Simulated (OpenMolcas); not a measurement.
**A workflow on C3H8S (SMILES CC(C)S)**

Aim: a series of 9 runs (UHF/cc-pVDZ, CASSCF(6,6)/cc-pVDZ, CASPT2(6,6)/cc-pVDZ, CASPT2[IPEA 0](6,6)/cc-pVDZ, SC-NEVPT2(6,6)/cc-pVDZ, PC-NEVPT2(6,6)/cc-pVDZ, MC-PDFT[tPBE](6,6)/cc-pVDZ, MC-PDFT[ftPBE](6,6)/cc-pVDZ, and more) of C3H8S. 

Program for the calculation: OpenMolcas 26.06.

### Step 1. The molecule

C3H8S has 12 atoms, charge 0, and is taken as a singlet. SMILES: `CC(C)S`. The C2–H8 distance was set to 1.643 Å, away from the relaxed value. At this shape a bond of the SMILES string is far longer than usual.

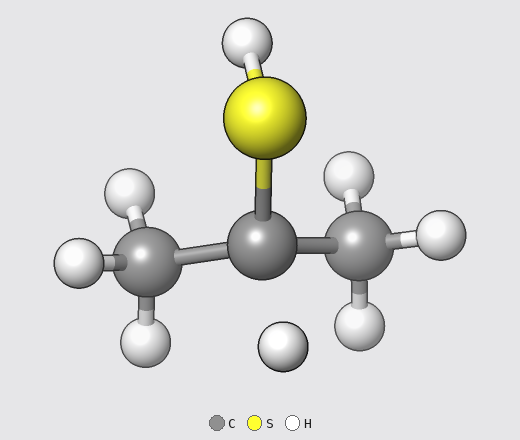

Viewed from a chosen angle; carbon grey, sulfur yellow, hydrogen white.

### Step 2. The energy at UHF/cc-pVDZ (run 1)

Contents of input.xyz:

```xyz
12

C     -1.073524     0.925748    -0.229430
C     -0.126124    -0.239152    -0.008030
C      0.644076    -0.116652     1.293870
S     -0.979024    -1.843552    -0.144230
H     -1.601524     0.833148    -1.178930
H     -1.819424     0.971348     0.569170
H     -0.523224     1.871748    -0.226230
H      0.939900    -0.306500    -1.256300
H      1.213876     0.817648     1.314370
H     -0.041124    -0.107852     2.146270
H      1.335676    -0.949252     1.425870
H     -1.801024    -1.665052     0.904270
```

Contents of step1.input:

```
&GATEWAY
  BasLib=$CurrDir
  Coord=input.xyz
  Basis=cc-pVDZ
  Group=NoSym

&SEWARD

&SCF
  UHF
  Scramble=0.25
  PrOrbitals=1
```

The basis set cc-pVDZ is read from a file made from the Basis Set Exchange's data (not shown).

Launch:

```
$ export MOLCAS_MEM=1860
$ pymolcas step1.input > step1.log
```

Log, shortened:

```text
--- Start Module: gateway ---
[...]
--- Stop Module: gateway /rc=_RC_ALL_IS_WELL_ ---
--- Start Module: seward ---
[...]
      Basis functions          100
--- Stop Module: seward /rc=_RC_ALL_IS_WELL_ ---
[...]
--- Start Module: scf ---
[...]
       Convergence after  14 Iterations
[...]
::    Total SCF energy                               -515.7218176382
[...]
      Total spin, S                                     0.0000192294
[...]
      Total electronic charge=   42.000000
      Total            charge=   -0.000000
[...]
      Dipole Moment (debye):
      Origin of the operator (angstrom)=   -0.5298   -0.6658    0.1551
                   X= -2.6429E-01               Y=  1.5643E+00               Z=  1.3681E+00           Total=  2.0949E+00
      Quadrupole Moment (debye*angstrom):
[...]
--- Stop Module: scf /rc=_RC_ALL_IS_WELL_ ---
[...]
```

It took 15 s on 1 thread of Arm Neoverse N1, shared host; peak memory 0.56 GiB.

### Step 3. The energy at CASSCF(6,6)/cc-pVDZ (run 2)

input.xyz is that of step 2.

Contents of step2.inp:

```
&GATEWAY
 BasLib=$CurrDir
 Coord=input.xyz
 Basis=cc-pVDZ
 Group=NoSym

&SEWARD

&RASSCF
 FileOrb=$CurrDir/step1.UnaOrb
 Spin=1
 Nactel=6 0 0
 Inactive=18
 Ras2=6
 OrbListing=NoCore
```

The basis set cc-pVDZ is read from a file made from the Basis Set Exchange's data (not shown).

Launch:

```
$ export MOLCAS_MEM=1860
$ pymolcas step2.inp > step2.log
```

Log, shortened:

```text
--- Start Module: gateway ---
[...]
--- Stop Module: gateway /rc=_RC_ALL_IS_WELL_ ---
--- Start Module: seward ---
[...]
      Basis functions          100
--- Stop Module: seward /rc=_RC_ALL_IS_WELL_ ---
[...]
--- Start Module: rasscf ---
[...]
      Number of active orbitals                  6
[...]
      Spin quantum number                      0.0
[...]
      Active orbitals                            6
[...]
      Number of CSFs                           175
[...]
      Number of root(s) required                 1
[...]
      Convergence after 15 iterations
[...]
      printout of CI-coefficients larger than  0.05 for root  1
      energy=    -515.797787
      conf/sym  111111     Coeff  Weight
             1  222000  -0.96763 0.93631
            11  220200   0.19550 0.03822
            31  202020   0.09638 0.00929
            46  022002   0.07554 0.00571
      Natural orbitals and occupation numbers for root  1
      sym 1:   1.981389   1.972830   1.915989   0.084257   0.027082   0.018453
      ************************************************************************************************************************
      *                                                    Final results                                                     *
[...]
::    RASSCF root number  1 Total energy:   -515.79778659
[...]
      Total electronic charge=   42.000000
      Total            charge=   -0.000000
[...]
      Dipole Moment (debye):
      Origin of the operator (angstrom)=   -0.5298   -0.6658    0.1551
                   X= -1.6179E-01               Y=  1.4975E+00               Z=  1.2157E+00           Total=  1.9356E+00
      Quadrupole Moment (debye*angstrom):
[...]
--- Stop Module: rasscf /rc=_RC_ALL_IS_WELL_ ---
[...]
```

It took 20 s on 1 thread of Arm Neoverse N1, shared host; peak memory 0.56 GiB.

Runs 3 to 8 aren't shown in full; the table further down has their settings and results.

### Step 4. The energy at MRCI(6,6)/cc-pVDZ (run 9)

input.xyz is that of step 3.

Contents of step9.input:

```
* C3H8S MRCI

&gateway
  baslib=$CurrDir
  coord=input.xyz
  basis=cc-pVDZ
  group=NoSym

&seward

&rasscf
  fileorb=$CurrDir/step2.RasOrb
  spin=1
  nactel=6 0 0
  inactive=18
  ras2=6
  orblisting=NoCore

&motra
  lumorb
  frozen=8

&guga
  electrons=26
  spin=1
  inactive=10
  active=6
  ciall=1

&mrci
  sdci
```

The basis set cc-pVDZ is read from a file made from the Basis Set Exchange's data (not shown).

Launch:

```
$ export MOLCAS_MEM=1860
$ pymolcas step9.input > step9.log
```

Log:

```text
--- Start Module: gateway ---

                                              &GATEWAY

                       available to each process: 1.9 GB of memory, 1 thread

 Basis Set     1 Label: C.CC-PVDZ
 Basis set is read from library:.
 basistype.tbl is not found

 Basis Set     2 Label: S.CC-PVDZ
 Basis set is read from library:.
 basistype.tbl is not found

 Basis Set     3 Label: H.CC-PVDZ
 Basis set is read from library:.
 basistype.tbl is not found

++    Symmetry information:
      ---------------------

                    Character Table for C1

                             E
                    a        1  x, y, xy, Rz, z, xz, Ry, yz, Rx, I
--

++    Basis set information:
      ----------------------

      Basis set label: C.CC-PVDZ.........

      Electronic valence basis set:
      ------------------
      Associated Effective Charge   6.000000 au
      Associated Actual Charge      6.000000 au
      Nuclear Model: Point charge

      Shell  nPrim  nBasis  Cartesian Spherical Contaminant
         s       9       3        X
         p       4       2        X
         d       1       1                 X

      Basis set label: S.CC-PVDZ.........

      Electronic valence basis set:
      ------------------
      Associated Effective Charge  16.000000 au
      Associated Actual Charge     16.000000 au
      Nuclear Model: Point charge

      Shell  nPrim  nBasis  Cartesian Spherical Contaminant
         s      12       4        X
         p       8       3        X
         d       1       1                 X

      Basis set label: H.CC-PVDZ.........

      Electronic valence basis set:
      ------------------
      Associated Effective Charge   1.000000 au
      Associated Actual Charge      1.000000 au
      Nuclear Model: Point charge

      Shell  nPrim  nBasis  Cartesian Spherical Contaminant
         s       4       2        X
         p       1       1        X
--

++    Molecular structure info:
      -------------------------

                    ************************************************
                    **** Cartesian Coordinates / bohr, angstrom ****
                    ************************************************

     Center  Label                x              y              z                     x              y              z
        1      C1              -2.028666       1.749410      -0.433560             -1.073524       0.925748      -0.229430
        2      C2              -0.238340      -0.451932      -0.015175             -0.126124      -0.239152      -0.008030
        3      C3               1.217127      -0.220440       2.445060              0.644076      -0.116652       1.293870
[... 8 lines of this table left out ...]
       12      H12             -3.403442      -3.146492       1.708823             -1.801024      -1.665052       0.904270

                    ***************************************
                    *    InterNuclear Distances / bohr    *
                    ***************************************

               1 C1            2 C2            3 C3            4 S4            5 H5            6 H6
    1 C1       0.000000
    2 C2       2.868139        0.000000
    3 C3       4.764655        2.867878        0.000000
    4 S4       5.238739        3.443291        5.238588        0.000000
[... 7 lines of this table left out ...]
   12 H12      5.518122        4.500077        5.518468        2.540187        6.158456        5.022278

               7 H7            8 H8            9 H9           10 H10          11 H11          12 H12
    7 H7       0.000000
    8 H8       5.327064        0.000000
    9 H9       4.818650        5.327257        0.000000
   10 H10      5.909737        6.702364        3.339865        0.000000
   11 H11      7.106723        5.265458        3.353507        3.339263        0.000000
   12 H12      7.420576        7.077369        7.421020        5.022792        6.159267        0.000000

                    *******************************************
                    *    InterNuclear Distances / angstrom    *
                    *******************************************

               1 C1            2 C2            3 C3            4 S4            5 H5            6 H6
    1 C1       0.000000
    2 C2       1.517754        0.000000
    3 C3       2.521347        1.517616        0.000000
    4 S4       2.772221        1.822111        2.772142        0.000000
[... 7 lines of this table left out ...]
   12 H12      2.920064        2.381338        2.920247        1.344209        3.258915        2.657675

               7 H7            8 H8            9 H9           10 H10          11 H11          12 H12
    7 H7       0.000000
    8 H8       2.818961        0.000000
    9 H9       2.549920        2.819063        0.000000
   10 H10      3.127298        3.546738        1.767380        0.000000
   11 H11      3.760716        2.786360        1.774599        1.767062        0.000000
   12 H12      3.926800        3.745182        3.927035        2.657947        3.259344        0.000000

[... 83 lines left out ...]
      Nuclear repulsion energy =  168.48698659
[... 68 lines left out ...]
                                         RASSCF iterations: Energy and convergence statistics
[... 8 lines left out ...]
      Convergence after  4 iterations
[... 7 lines left out ...]
      Note: transformation to natural orbitals
[... 2 lines left out ...]
      printout of CI-coefficients larger than  0.05 for root  1
      energy=    -515.797787
      conf/sym  111111     Coeff  Weight
[... 5 lines left out ...]
      Natural orbitals and occupation numbers for root  1
[... 3 lines left out ...]
      *                                                    Final results                                                     *
[... 2 lines left out ...]
++    Final optimization conditions:
[... 3 lines left out ...]
      RASSCF energy for state  1                   -515.79778659
[... 9 lines left out ...]
      Final state energy(ies):
[... 2 lines left out ...]
::    RASSCF root number  1 Total energy:   -515.79778659
[... 30 lines left out ...]
      Von Neumann Entropy (Root   1) =  0.43104
[... 30 lines left out ...]
      Dipole Moment (debye):
[... 12 lines left out ...]
      Natural orbitals for root   1 are written to the RASORB.1 file
      Spin density orbitals for root   1 are written to the SPDORB.1 file
[... 10 lines left out ...]
      *** WARNING: Default frozen orbitals is overwritten by user input.
[... 17 lines left out ...]
      Nuclear repulsion energy =  168.48698659
[... 86 lines left out ...]
         34           0   2   0   2   0   2
         35           0   2   0   2   1   1
         36           0   2   0   2   2   0
         37           0   2   1   0   1   2
         38           0   2   1   0   2   1
         39           0   2   1   1   1   1
         40           0   2   1   1   0   2
         41           0   2   1   1   1   1
         42           0   2   1   1   2   0
         43           0   2   1   2   0   1
         44           0   2   1   2   1   0
         45           0   2   2   0   0   2
         46           0   2   2   0   1   1
         47           0   2   2   0   2   0
         48           0   2   2   1   0   1
         49           0   2   2   1   1   0
         50           0   2   2   2   0   0
         51           1   0   0   1   2   2
         52           1   0   0   2   1   2
         53           1   0   0   2   2   1
         54           1   0   1   1   1   2
         55           1   0   1   1   2   1
         56           1   0   1   2   1   1
         57           1   0   1   0   2   2
         58           1   0   1   1   1   2
         59           1   0   1   1   2   1
         60           1   0   1   2   0   2
         61           1   0   1   2   1   1
         62           1   0   1   2   2   0
         63           1   0   2   0   1   2
         64           1   0   2   0   2   1
         65           1   0   2   1   1   1
         66           1   0   2   1   0   2
         67           1   0   2   1   1   1
         68           1   0   2   1   2   0
         69           1   0   2   2   0   1
         70           1   0   2   2   1   0
         71           1   1   0   1   1   2
         72           1   1   0   1   2   1
         73           1   1   0   2   1   1
         74           1   1   1   1   1   1
         75           1   1   1   0   1   2
         76           1   1   1   0   2   1
         77           1   1   1   1   1   1
         78           1   1   1   1   0   2
         79           1   1   1   1   1   1
         80           1   1   1   1   2   0
         81           1   1   1   2   0   1
         82           1   1   1   2   1   0
         83           1   1   2   0   1   1
         84           1   1   2   1   0   1
         85           1   1   2   1   1   0
         86           1   1   0   0   2   2
         87           1   1   0   1   1   2
         88           1   1   0   1   2   1
         89           1   1   0   2   0   2
         90           1   1   0   2   1   1
         91           1   1   0   2   2   0
         92           1   1   1   0   1   2
         93           1   1   1   0   2   1
         94           1   1   1   1   1   1
         95           1   1   1   1   0   2
         96           1   1   1   1   1   1
         97           1   1   1   1   2   0
         98           1   1   1   2   0   1
         99           1   1   1   2   1   0
        100           1   1   2   0   0   2
        101           1   1   2   0   1   1
        102           1   1   2   0   2   0
        103           1   1   2   1   0   1
        104           1   1   2   1   1   0
        105           1   1   2   2   0   0
        106           1   2   0   0   1   2
        107           1   2   0   0   2   1
        108           1   2   0   1   1   1
        109           1   2   0   1   0   2
        110           1   2   0   1   1   1
        111           1   2   0   1   2   0
        112           1   2   0   2   0   1
        113           1   2   0   2   1   0
        114           1   2   1   0   1   1
        115           1   2   1   1   0   1
        116           1   2   1   1   1   0
        117           1   2   1   0   0   2
        118           1   2   1   0   1   1
        119           1   2   1   0   2   0
        120           1   2   1   1   0   1
        121           1   2   1   1   1   0
        122           1   2   1   2   0   0
        123           1   2   2   0   0   1
        124           1   2   2   0   1   0
        125           1   2   2   1   0   0
        126           2   0   0   0   2   2
        127           2   0   0   1   1   2
        128           2   0   0   1   2   1
        129           2   0   0   2   0   2
        130           2   0   0   2   1   1
        131           2   0   0   2   2   0
        132           2   0   1   0   1   2
        133           2   0   1   0   2   1
        134           2   0   1   1   1   1
        135           2   0   1   1   0   2
        136           2   0   1   1   1   1
        137           2   0   1   1   2   0
        138           2   0   1   2   0   1
        139           2   0   1   2   1   0
        140           2   0   2   0   0   2
        141           2   0   2   0   1   1
        142           2   0   2   0   2   0
        143           2   0   2   1   0   1
        144           2   0   2   1   1   0
        145           2   0   2   2   0   0
        146           2   1   0   0   1   2
        147           2   1   0   0   2   1
        148           2   1   0   1   1   1
        149           2   1   0   1   0   2
        150           2   1   0   1   1   1
        151           2   1   0   1   2   0
        152           2   1   0   2   0   1
        153           2   1   0   2   1   0
        154           2   1   1   0   1   1
        155           2   1   1   1   0   1
        156           2   1   1   1   1   0
        157           2   1   1   0   0   2
        158           2   1   1   0   1   1
        159           2   1   1   0   2   0
        160           2   1   1   1   0   1
        161           2   1   1   1   1   0
        162           2   1   1   2   0   0
        163           2   1   2   0   0   1
        164           2   1   2   0   1   0
        165           2   1   2   1   0   0
        166           2   2   0   0   0   2
        167           2   2   0   0   1   1
        168           2   2   0   0   2   0
        169           2   2   0   1   0   1
        170           2   2   0   1   1   0
        171           2   2   0   2   0   0
        172           2   2   1   0   0   1
        173           2   2   1   0   1   0
        174           2   2   1   1   0   0
        175           2   2   2   0   0   0
      WAVE-FUNCTION SYMMETRY LABEL:  1
 Config: LMN > JRX
 LMN,JRX=                 9001                 9000
 This error is almost certainly that the problem
  at hand requires larger arrays than GUGA is
  compiled for. Please check your input against
  the manual. If you are certain that this
  calculation should be possible, please report
  this as a bug.

--- Stop Module: guga /rc=-6 ---
--- Module guga spent 4 seconds ---

.########################.
.# Non-zero return code #.
.########################.

    Timing: Wall=19.40 User=16.94 System=2.39
```

Run time: 20 s. Hardware: 1 thread of Arm Neoverse N1, shared host; peak memory 0.56 GiB.

The run ended with an error.

### Step 5. Overview of the runs

```csv
run,level,scramble,active rule,energy (Eh),dipole moment (D) of the reference,wall time
1,UHF/cc-pVDZ,0.25,–,-515.721818,2.09,15 s
2,"CASSCF(6,6)/cc-pVDZ",–,frontier window,-515.797787,1.94,20 s
3,"CASPT2(6,6)/cc-pVDZ",–,frontier window,-516.314638,1.94,17 s
4,"CASPT2[IPEA 0](6,6)/cc-pVDZ",–,frontier window,-516.315877,1.94,17 s
5,"SC-NEVPT2(6,6)/cc-pVDZ",–,frontier window,-516.302013,1.94,14 s
6,"PC-NEVPT2(6,6)/cc-pVDZ",–,frontier window,-516.303378,1.94,14 s
7,"MC-PDFT[tPBE](6,6)/cc-pVDZ",–,frontier window,-516.882808,1.94,16 s
8,"MC-PDFT[ftPBE](6,6)/cc-pVDZ",–,frontier window,-517.019505,1.94,16 s
9,"MRCI(6,6)/cc-pVDZ",–,frontier window,crashed,–,20 s
```

### Step 6. Results

```
                                                          quantity          value
                  run 8, MC-PDFT[ftPBE](6,6)/cc-pVDZ: total energy  -517.01951 Eh
run 8, MC-PDFT[ftPBE](6,6)/cc-pVDZ: dipole moment (CASSCF density)         1.94 D
```

**Reading.** Below the UHF energy at the same shape and in the same basis (cc-pVDZ): CASSCF(6,6) -76.0 mEh; CASPT2(6,6) -592.8 mEh; CASPT2[IPEA 0](6,6) -594.1 mEh; SC-NEVPT2(6,6) -580.2 mEh; PC-NEVPT2(6,6) -581.6 mEh. Active-space methods hold only the correlation inside their space unless a perturbation or CI step follows. All runs together took 2.5 min, the longest 20 s. 1 of the 9 runs did not end normally.
